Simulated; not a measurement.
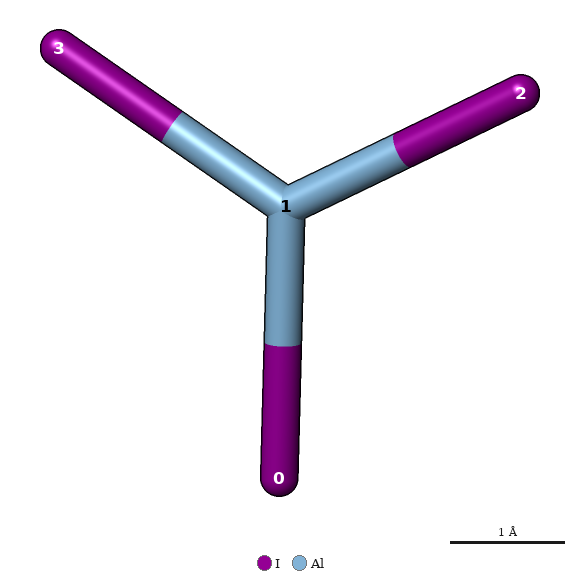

The structure as it stands in the input. Atoms are numbered from 0, in the order of the input.

Input:

```yaml
crystal:
  periodic: [false, false, false]
  atoms:
    - {symbol: I, position_ang: [0.944516, 0.534188, 2.193890]}
    - {symbol: Al, position_ang: [0.013875, -0.015100, -0.005077]}
    - {symbol: I, position_ang: [-0.127456, -2.352394, -0.726435]}
    - {symbol: I, position_ang: [-0.775435, 1.772905, -1.482678]}
basis:
  gaussian: {orbitals: def2-SVP}
hamiltonian: {xc: {name: revPBE}, dispersion: d3bjatm}
md: {timestep: 0.5 fs, n_steps: 20, ensemble: nve, temperature: 1000, initial_velocities: maxwell_boltzmann, seed: 523}
```

Command:

```sh
dft run in.yaml --threads 4 --pin off --events-out ev --progress --plain --max-ram 10444MiB
```

Result (its end):

```
mean field -30903.90838175 eV, -1135.6976856078 hartree, gradient 8.1e-5 eV, S^2 0.000000; 0 other end points of the search recorded, 0 dependent functions left out
the calculation of the forces begins
reference -30903.90842018 eV, -1135.6976870200 hartree; 44, 44 occupied and 52, 52 virtual orbitals, 1141 factors
1141 factors; their error is unknown
mean field -30903.90838175 eV, -1135.6976856078 hartree, gradient 8.1e-5 eV, S^2 0.000000; 1 other end points of the search recorded, 0 dependent functions left out
the calculation of the forces begins
reference -30903.90842018 eV, -1135.6976870200 hartree; 44, 44 occupied and 52, 52 virtual orbitals, 1141 factors
md step    20: t =    10.00 fs  T =   805.5 K  F+E_penalty+E_count = -30904.28412724 eV  E_kin = 0.208244 eV  conserved = -30904.07588374 eV  (25 SCF iters)
Total energy: -30904.28416566 eV, -1135.7114954120 hartree
Atom 0 at     0.929049     0.539872     2.161571 Å, force     0.462863     0.256596     1.087457 eV/Å
Atom 1 at     0.031842     0.013470     0.016823 Å, force    -0.355861    -0.791812    -0.908153 eV/Å
Atom 2 at    -0.123023    -2.384071    -0.720184 Å, force     0.016954     0.279651     0.068691 eV/Å
Atom 3 at    -0.768221     1.792824    -1.461266 Å, force    -0.123956     0.255565    -0.247995 eV/Å
Dipole moment:     0.030755     0.077256     0.073198 e Å
```

The run converged.

Run time: the run behind this (4 atoms in its input) took 21 s on 4 threads of Arm Neoverse V1. The host was shared, and the program was a development build.
